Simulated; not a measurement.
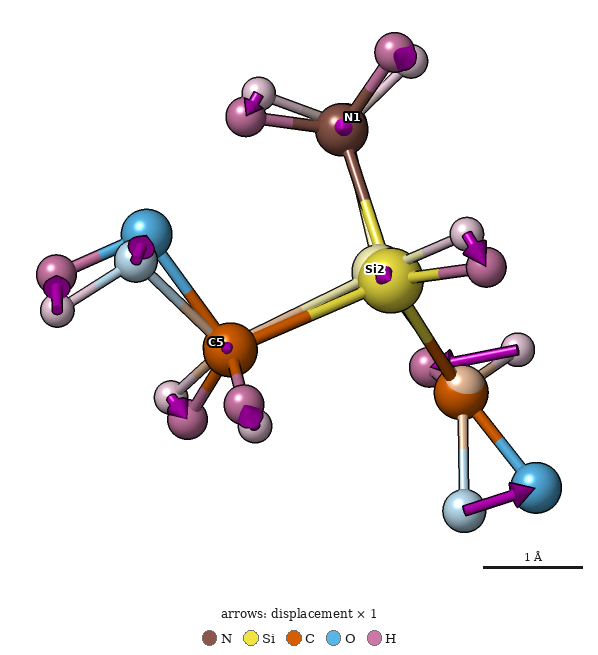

A relaxation of C$_{2}$H$_{7}$NO$_{2}$Si. The starting structure is drawn faded, the final one solid; purple arrows show the displacements, at their true length. The two geometries are superimposed by the best rigid fit.

Style: ball-and-stick. Shown at a tilt.

The run was meant to prepare an end point of a later path (hydrogen shift) calculation, from a guessed geometry; whether the relaxed structure still is that end point isn't judged here.

Method: UKS PBE0-D4/STO-3G.

Input
```yaml
crystal:
  periodic: [false, false, false]
  atoms:
    - { symbol: "N", position_ang: [-0.9776, -1.5634, -0.3847] }
    - { symbol: Si, position_ang: [0.328, -0.5565, 0.0487] }
    - { symbol: C, position_ang: [0.8192, -0.7625, 1.8265] }
    - { symbol: O, position_ang: [1.541, 0.152, 2.3835] }
    - { symbol: C, position_ang: [-0.0564, 1.256, -0.3488] }
    - { symbol: O, position_ang: [-0.7473, 1.5234, -1.5705] }
    - { symbol: H, position_ang: [-1.475, -1.0082, -1.1418] }
    - { symbol: H, position_ang: [-0.6452, -2.3533, -0.8427] }
    - { symbol: H, position_ang: [1.3934, -1.0141, -0.8331] }
    - { symbol: H, position_ang: [0.5796, -1.7065, 2.3586] }
    - { symbol: H, position_ang: [-0.6955, 1.6625, 0.494] }
    - { symbol: H, position_ang: [0.8959, 1.8401, -0.3333] }
    - { symbol: H, position_ang: [-0.9397, 2.4958, -1.6416] }
magnetization:
  spin_polarized: true
basis:
  gaussian: { orbitals: STO-3G }
hamiltonian:
  xc: pbe0
  dispersion: d4
relax:
  f_tol: 0.02
  max_steps: 50
```

Run as
```bash
dft run input.yaml --threads 1 --pin off --max-ram 2048MiB --backend cpu --events-out ev --progress --plain --runs-dir out
```

What did the optimiser do to the structure, and how much energy did it gain?

Answer. H10 moves most after the best rigid fit: 0.95 Å. By element the largest moves are H 0.95 Å, O 0.79 Å, Si 0.21 Å, N 0.18 Å, C 0.08 Å. Some distances before and after: N1–H8 0.972 → 1.048 Å, N1–Si2 1.705 → 1.776 Å, Si2–C3 1.856 → 1.912 Å, C3–O4 1.291 → 1.251 Å. Bond angles that change, for instance: Si2–C5–O6 117.2° → 104.3°, N1–Si2–H9 102.7° → 114.3°, N1–Si2–C5 110.9° → 102.7°. Among other motions, groups turn about Si2–C3 by about 50°, Si2–C5 by about 25°. The energy falls by 17.7 kcal/mol in 30 accepted moves (36 points after the start). Largest force component: 3.7 eV/Å at the start, 0.018 eV/Å at the end. The line search rejected the trial steps at points 14, 22, 29, 31, 32, 35 of the run, counted from 0. The forces were under the threshold at step 24 (counted from 0), but the run went on from there. Cost: 5 min on 1 thread of Arm Neoverse N1, on a shared host, peak memory 0.18 GiB.

Limits of the set-up: STO-3G is a minimal basis, so the numbers are rough.
